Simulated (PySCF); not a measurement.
```xyz
20

C     1.8035   -1.3711    0.0866
C     1.4358    0.0860   -0.1721
C    -0.0698    0.3585   -0.0764
Si   -0.3898    2.2433   -0.1885
C    -0.6323   -0.0861    1.2427
C    -1.7002   -0.8638    1.1784
O    -2.1610   -1.2195   -0.0616
Si   -1.2143   -0.6202   -1.2696
H     1.3407   -2.0249   -0.6485
H     2.8827   -1.5035    0.0334
H     1.4654   -1.6771    1.0744
H     1.7896    0.3788   -1.1640
H     1.9625    0.7077    0.5593
H     0.0822    2.7302   -1.4874
H     0.3589    2.9140    0.8791
H    -1.8154    2.5216   -0.0234
H    -0.1913    0.2327    2.1719
H    -2.2756   -1.2675    1.9957
H    -0.6224   -1.7359   -2.0038
H    -2.0541    0.2075   -2.1292
```

Geometry: GFN2-xTB.

Method: PySCF 2.14.0, PBE0/pcSseg-1, SCF density, gas phase, non-relativistic.

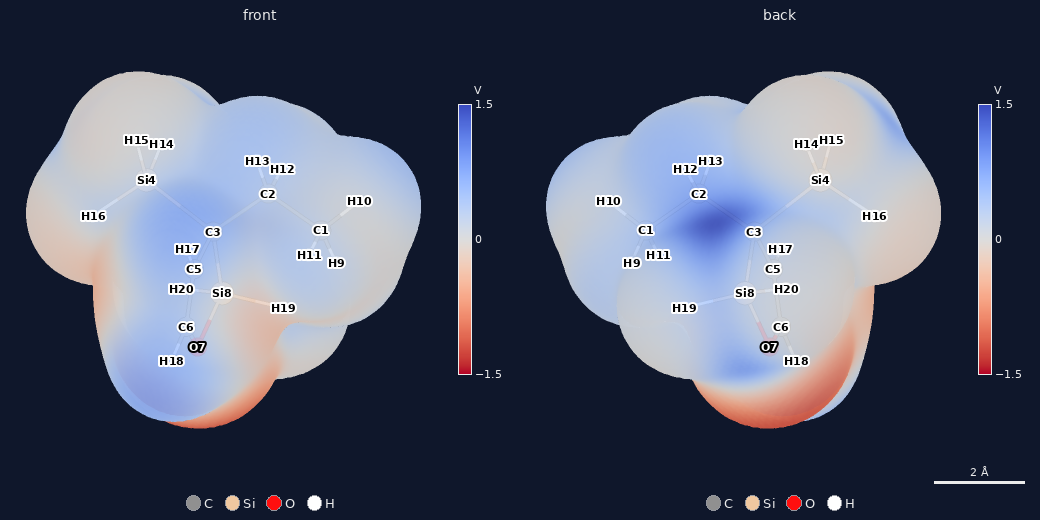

C5H12OSi2 (SMILES CC[C@]1([SiH3])C=CO[SiH2]1). The electrostatic potential painted on the density surface at 0.001 e/bohr³, seen from the front and from behind; the colour scale runs from red (negative) to blue (positive).

Question: Where is the surface potential most negative and most positive?

Answer: The most negative region (about −1.1 V) lies over O7, the most positive (about +1.3 V) over Si8. O7 is a likely acceptor of a hydrogen bond.

Question: What dipole moment does the calculation give?

Answer: Its dipole moment is 1.23 D.

Time and hardware: the PBE0/pcSseg-1 NMR shielding run behind this (20 atoms in its input) took 93 s on one thread of Arm Neoverse N1, with a peak memory of 1 GiB. The host was shared with other jobs.
